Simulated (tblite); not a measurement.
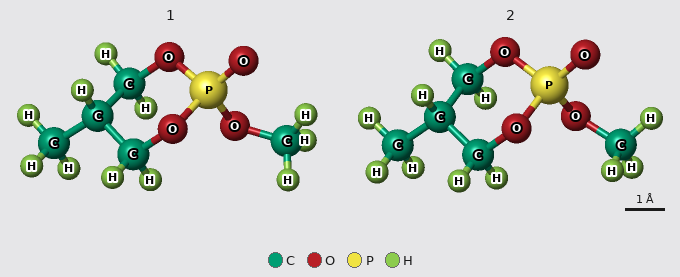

Two geometries of C$_{5}$H$_{11}$O$_{4}$P, drawn at one scale. One is the start of a relaxation, the other its converged end. A ball-and-stick model, seen at a tilt.

Method: GFN2-xTB geometry optimisation, gas phase (tblite 0.8.0). 

Q: Which one is relaxed?

A: Structure 1 is the relaxed one. Over 81 geometry steps the energy falls by 15.0 kJ/mol. The largest move after the best rigid fit is that of an H atom, 0.80 Å. By element the largest moves are H 0.80 Å, O 0.28 Å, C 0.19 Å, P 0.13 Å. Among the contacts that change: O–P 1.492 → 1.449 Å, O–P 1.621 → 1.593 Å, C–O 1.431 → 1.417 Å, C–H 1.109 → 1.095 Å. Bond angles that change, for instance: C–O–P 115.2° → 118.1°, O–P–O 102.4° → 104.5°, C–C–H 111.8° → 109.7°. Groups turn about C–O by about 45°, O–P by about 25°.
